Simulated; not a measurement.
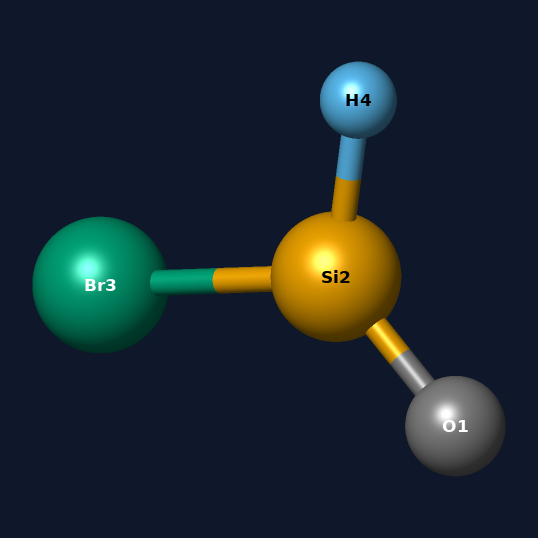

The atoms are numbered. The computed structure is the end point of a PBE0-D4/def2-TZVP optimisation. No frequency run is at hand to confirm it as a minimum.

> What is the geometry at Si2?

Si2 has 3 neighbours (O1 at 1.51, Br3 at 2.18, H4 at 1.48 Å); the arrangement is trigonal planar.

Time and hardware: the PBE0-D4/def2-TZVP run behind this (4 atoms in its input) needed 11 s (wall time) on 2 threads of Arm Neoverse V2. The host was shared with other jobs. The program was a development build.
